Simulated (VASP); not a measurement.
# Density of states of ZrC

ZrC (space group Fm3̄m, No. 225), with a = 4.649 Å. Computed with PBEsol-D3 in VASP (12 × 12 × 12 k-points). The cell was relaxed with PBEsol-D3. Zero is the Fermi level.

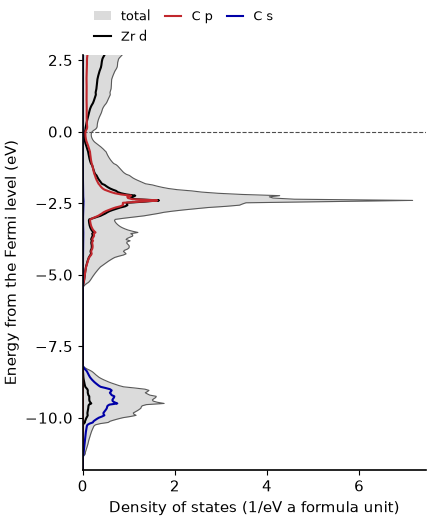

At the Fermi level there are 0.21 states per eV and formula unit. The Fermi level lies in a dip, since the 2 eV below it average 0.71. The filled states reach without a break from zero down to about −5.4 eV and hold 6 electrons a formula unit. The next group, from −11.3 to −8.2 eV, holds 2 electrons: mainly C s (about 40 %). The run's other 8 electrons a formula unit lie deeper. The curves by orbital and the shares of the total count only what lies inside spheres round the atoms; the rest lies between them.

Cost of the run (VASP, SCF and DOS, PBEsol with dispersion, ZrC, 2 atoms, k-mesh 12×12×12, cutoff 520 eV): 10 s of wall time on 1 MPI rank of Intel Xeon 6975P-C (Granite Rapids), shared host.
